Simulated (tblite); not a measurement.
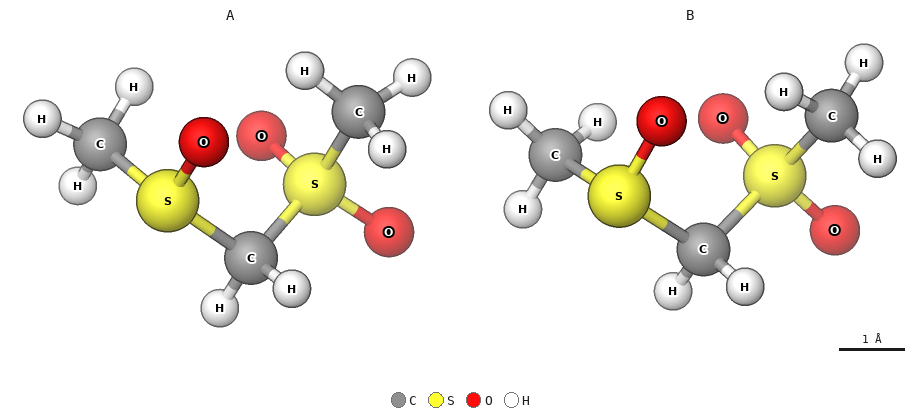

Two geometries of C3H8O3S2, drawn at one scale. One is the start of a relaxation, the other its converged end. The picture is a ball-and-stick view, seen at a tilt.

The calculation used tblite, GFN2-xTB geometry optimisation, gas phase. 

Which geometry has the lower energy?

Answer. Structure B is the relaxed one. The largest move after the best rigid fit is that of an H atom, 0.68 Å. By element the largest moves are H 0.68 Å, O 0.44 Å, C 0.23 Å, S 0.23 Å. Some distances before and after: O–S 1.506 → 1.437 Å, C–S 1.777 → 1.832 Å, C–S 1.798 → 1.851 Å, O–S 1.513 → 1.465 Å. Bond angles that change, for instance: C–S–C 110.5° → 96.4°, O–S–C 112.1° → 105.6°, C–S–O 112.3° → 106.6°. Groups turn about C–S by about 25°. The energy falls by 24.1 kcal/mol in 96 geometry steps. The run took 2.7 s on 1 thread of Intel(R) Xeon(R) Processor @ 2.50GHz, with other jobs on the host.
